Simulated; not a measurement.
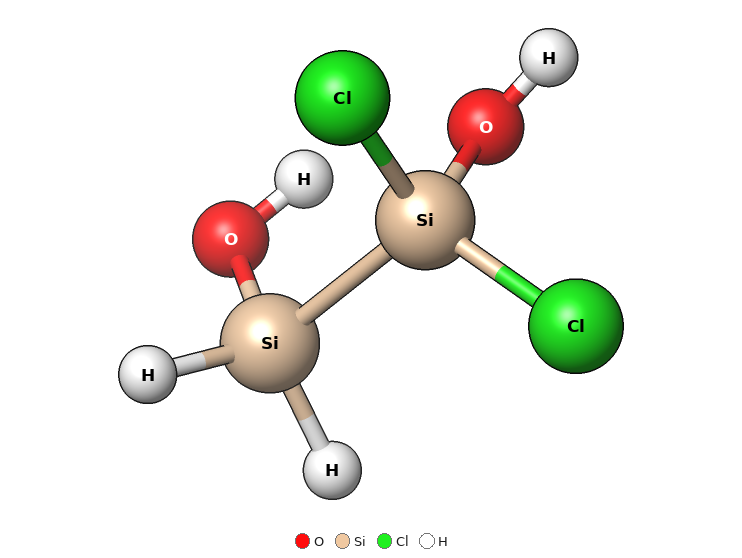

The picture comes from a calculation with the program.

The picture shows a molecular structure as a ball-and-stick model.

Question: Which formula does it have?

Answer: Cl₂H₄O₂Si₂, 10 atoms: 2 chlorine, 4 hydrogen, 2 oxygen and 2 silicon.

Question: Name functional groups in it.

Answer: Among them: Si–H bond, Si–O bond.

Question: Count the bonded pairs by element.

Answer: 2 O–Si, 2 Cl–Si, 2 O–H, 2 Si–H, 1 Si–Si.

Question: Does it have rings?

Answer: It has no ring.

Time and hardware: the run behind this (10 atoms in its input) took 53 s of wall time on 2 threads of AMD EPYC 7R13. The host was shared with other jobs. The program was a development build.
